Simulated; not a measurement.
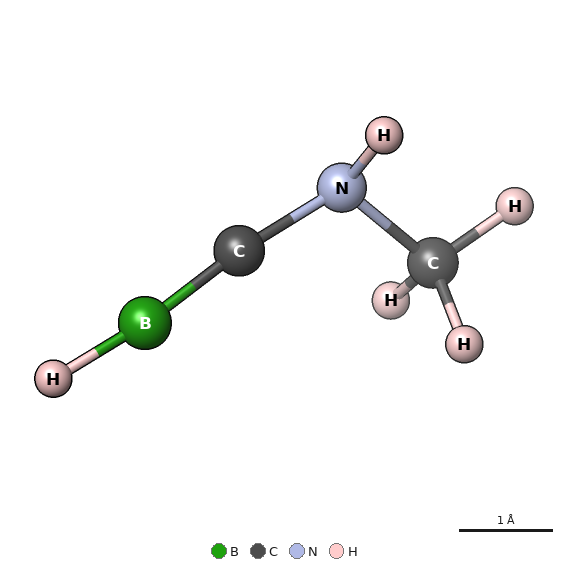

Atoms fade into the background with distance from the viewer. Charge −1, singlet. The computed structure is the end point of a PBE-D4/def2-SVPD optimisation. No frequency run is at hand to confirm it as a minimum. Masses are those of the most abundant isotopes; constants are for the rigid equilibrium geometry.

Question: Classify the rotor and give the rotational constants (cm⁻¹).

Answer: An asymmetric top (C1): A = 1.03, B = 0.158, C = 0.141 cm⁻¹. Ray's parameter κ is −0.96, close to the prolate limit.

The calculation behind this (9 atoms in its input) took 26 s (wall time) on 2 threads of Arm Neoverse V1. The host was shared with other jobs. The program was a development build.
